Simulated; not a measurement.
# LiSc (built on the sites of a database entry of ScCu): vibrational entropy S against temperature, fitted and tested on a withheld row

System: LiSc (built on the sites of a database entry of ScCu), 1 Sc and 1 Li in the cell, space group Pm-3m. Cell as run: a = 3.451, b = 3.451, c = 3.451 Å, angles 90.0, 90.0, 90.0°, 2 atoms. From the study “Lattice dynamics of LiSc (built on the sites of a database entry of ScCu)”.

Method: DFT PBEsol, scalar-relativistic, plane waves, PAW. Settings shared by all rows: cutoff 420 eV, 12×12×12 k-mesh, 4×4×4 q-mesh, Methfessel-Paxton occupations, smearing width 0.15 eV. The starting cell was built on a prototype and not taken from a measurement, so the phase need not exist. These are harmonic frequencies at zero temperature: anharmonic shifts, linewidths and thermal expansion are left out.

Harmonic thermodynamic functions per atom, from the density of states. Interpolated from a 4×4×4 q mesh.

Results; the value marked ? is withheld:

| temperature (K) | vibrational entropy S (J/mol-atom/K) |
| --- | --- |
| 0 | 0.00 |
| 50 | 2.66 |
| 100 | 8.90 |
| 200 | 20.14 |
| 300 | 28.69 |
| 400 | ? |
| 500 | 40.54 |
| 600 | 44.93 |
| 700 | 48.68 |
| 800 | 51.94 |
| 900 | 54.84 |
| 1000 | 57.43 |

Fit the rows given and predict the vibrational entropy S at temperature = 400 K.

**Law.** At high temperature the harmonic entropy is S = 3R [ln(T/θ₀) + 1] + b/T², with kθ₀ the geometric mean of ħω, so S − 3R ln T is a straight line in 1/T² (3R = 24.943 J/(mol K), T in K). Only rows from 300 K up are used. In symbols, S − 3R ln T = c0 + c1 (10⁴/T²), with vibrational entropy S in J/mol-atom/K.

**Fit.** Least squares on 7 rows: the means are 0.0338953 for 10⁴/T² and -114.56 for S − 3R ln T; the sums about the means are Sxx = 0.00758787 and Sxy = 0.0964733. So c1 = Sxy/Sxx = 12.7142 and c0 = -114.56 − c1 × 0.0338953 = -114.991.

| temperature (K) | 10⁴/T² | S − 3R ln T | computed | fit | computed − fit |
| --- | --- | --- | --- | --- | --- |
| 300 | 0.11111 | -113.5817 | 28.69 | 28.693 | -0.003 |
| 500 | 0.04 | -114.4735 | 40.54 | 40.531 | 0.009 |
| 600 | 0.027778 | -114.6312 | 44.93 | 44.923 | 0.007 |
| 700 | 0.020408 | -114.7262 | 48.68 | 48.675 | 0.005 |
| 800 | 0.015625 | -114.7969 | 51.94 | 51.945 | -0.005 |
| 900 | 0.012346 | -114.8349 | 54.84 | 54.841 | -0.001 |
| 1000 | 0.01 | -114.8729 | 57.43 | 57.439 | -0.009 |

The intercept is 3R (1 − ln θ₀), so θ₀ = exp(1 − c0/3R) = 273 K, or 190 cm⁻¹.

**Prediction.** At temperature = 400 K, 10⁴/T² = 0.0625, the fit gives S − 3R ln T = -114.1964, so the law predicts 35.251 J/mol-atom/K. The computed value is 35.26 J/mol-atom/K, 0.009 above the prediction (under 0.1 % of it). The row lies between fitted rows, so this is an interpolation.

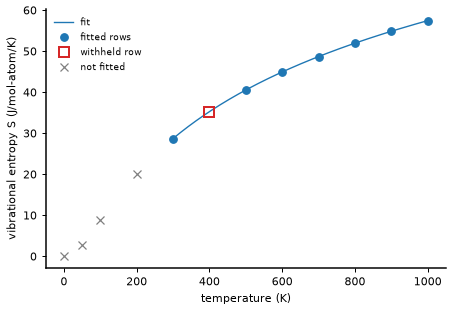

The rows, the fitted law and the withheld row.

Run time: 2.9 min on 4 threads of Arm Neoverse V2, shared host (DFPT phonons, PBEsol, LiSc, 2 atoms, k-mesh 12×12×12, cutoff 420 eV, q-mesh 4×4×4).

[Hosts, paths, dates, database ids (printed as entryN), source tags and the programs' standing remarks are cut or masked in the printed files.]
